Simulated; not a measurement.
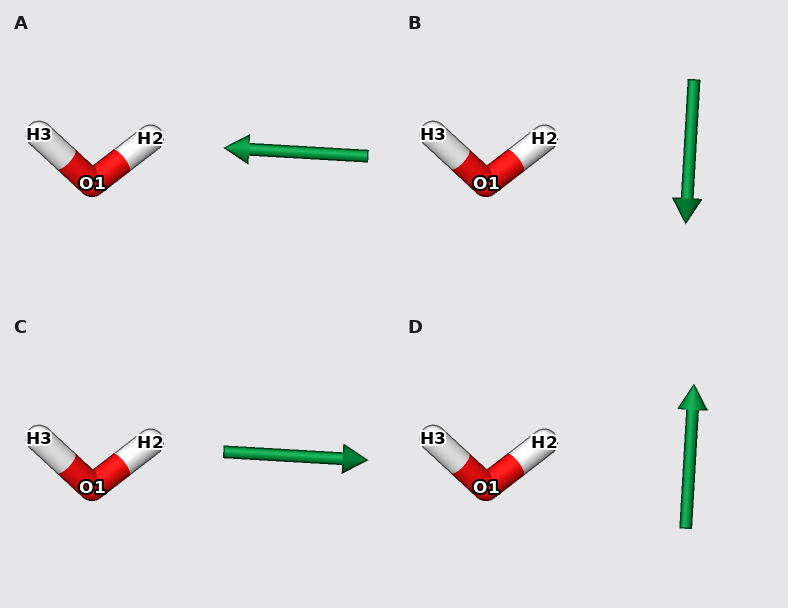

The same molecule four times, each with an arrow. Computed geometry: PBE0-D4/def2-TZVP optimisation. No frequency run is at hand to confirm it as a minimum. Properties computed with RKS PBE0-D4/def2-TZVP.

Which arrow points along the dipole moment, from the negative to the positive end?

D. The dipole moment is 2.07 D; it points from the side of O1 to the side of H2, H3 (the outermost atoms at the two ends).

Run time: the PBE0-D4/def2-TZVP relaxation behind this (3 atoms in its input) took 0.8 s on 2 threads of Arm Neoverse V2. The host was shared, so the time is rough. The program was a development build.
